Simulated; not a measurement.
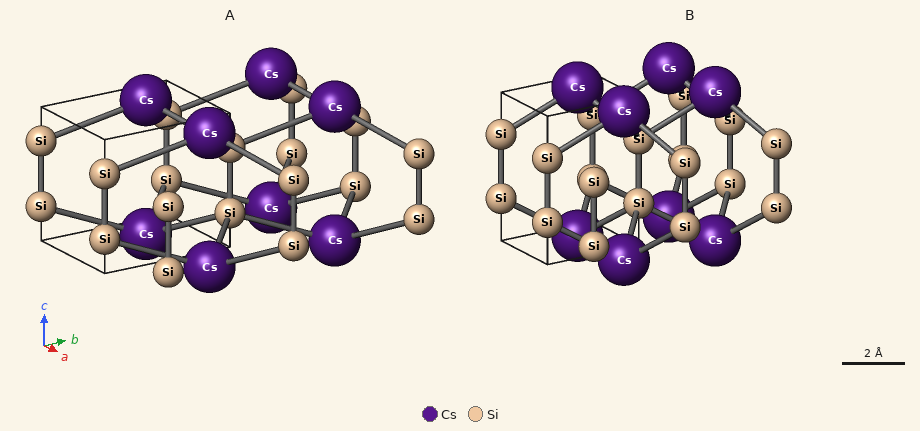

Two geometries of solid CsSi2 (a generated structure, set up in P-6m2) (coarse preliminary run), drawn at one scale. One is the start of a relaxation, the other its converged end. The picture is a ball-and-stick view of the cell of the calculation, repeated 2 × 2 × 1 with one cell outlined, seen slightly off an axis.

These are results of DFT PBE, scalar-relativistic, plane waves, PAW, not measurements. (plane-wave cutoff 420 eV; k-point mesh 6 × 6 × 4; occupations gaussian; smearing width 0.1 eV; no spin polarisation; cell and atoms relaxed; force threshold 0.04 eV/Å; at most 70 steps)

Which geometry has the lower energy?

Answer. Structure A is the relaxed one. The largest moves relative to the cell, 0.13 Å, are those of Si atoms. Cs stays in place. The volume changes by +69.8 %, with a = b 4.578 → 6.282 Å (+37.2 %), c 4.930 → 4.447 Å (−9.8 %). Some distances before and after: Cs–Si 2.991 → 3.800 Å, Si–Si 2.800 → 2.271 Å, Si–Si 2.130 → 2.176 Å. Bond angles that change, for instance: Cs–Si–Cs 99.9° → 111.5°, Si–Cs–Si 99.9° → 111.5°, Cs–Si–Si 117.9° → 107.4°. The space group stays P-6m2 (No. 187). The energy falls by 881 meV per atom in 11 accepted moves (14 points after the start). Largest force component: 0.47 eV/Å at the start, 0.014 eV/Å at the end. The pressure goes from 11.77 to 0.00 GPa. The line search rejected the trial step at point 7 of the run, counted from 0. At 2 points the geometry stayed and the basis and grid were re-selected for the new cell (energy shift of 30.2 meV per atom at most each time).

The PBE cell relaxation behind this (3 atoms in its input) took 48 s on one thread of Arm Neoverse V2, with a peak memory of 0.36 GiB. Command: `dft run input.yaml --threads 1 --pin off --max-ram 2048MiB --backend cpu --events-out ev --progress --plain --runs-dir out`. The host was shared, so the time is rough. The program was a development build.
